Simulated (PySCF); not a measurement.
**Single-point calculation, with input and output: HBr**

HBr, computed with wB97X-V/def2-SVP, RKS (PySCF 2.14.0).

The geometry comes from this level: PBE0-D4/def2-TZVP.

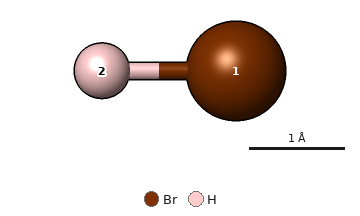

*The structure as given in the input (ball-and-stick view, seen on its broad side; atoms are numbered from 1 in the order of the input).*

## Input (calc.py)
```python
# Br
from pyscf import gto, dft

system = gto.Mole()
system.atom = 'Br -0.603220 0.217960 -0.305050; H 0.603220 -0.217960 0.305050'
system.verbose = 3
system.max_memory = 1860
system.basis = 'def2-svp'
system.build()

mf = dft.RKS(system)
mf.xc = 'wb97x-v'
mf.grids.level = 4
mf.conv_tol = 1e-10
mf.nlcgrids.level = 1
mf.kernel()
if not mf.converged:
    mf = mf.newton().run(mf.mo_coeff, mf.mo_occ)

e_tot = mf.e_tot
print('E(%s) = %.9f' % ('WB97X-V', e_tot))
```

Hardware: 1 thread of Arm Neoverse V2, 24 GiB of memory available, shared host.

Launched with:
```bash
OMP_NUM_THREADS=1 python calc.py
```

## Output
```
converged SCF energy = -2574.2070101243
E(WB97X-V) = -2574.207010124
```

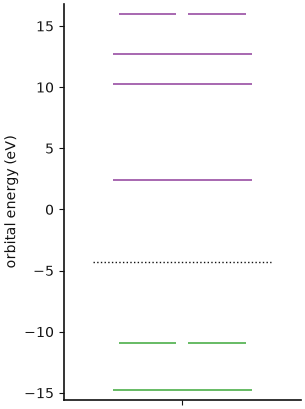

*Orbital energies near the frontier; the dotted line parts filled from empty levels, and levels within 0.02 eV of each other stand side by side.*

Highest filled −10.96 eV, lowest empty 2.42 eV, 13.38 eV apart.

## Results in brief

```json
{"quantity": "outcome", "value": "converged"}
{"quantity": "total energy", "value": "−2574.207010 hartree"}
{"quantity": "basis functions", "value": "37"}
{"quantity": "HOMO", "value": "−10.96 eV"}
{"quantity": "LUMO", "value": "2.42 eV"}
{"quantity": "dipole moment", "value": "1.07 D"}
{"quantity": "wall time", "value": "5.1 s"}
{"quantity": "peak memory", "value": "0.18 GiB"}
```
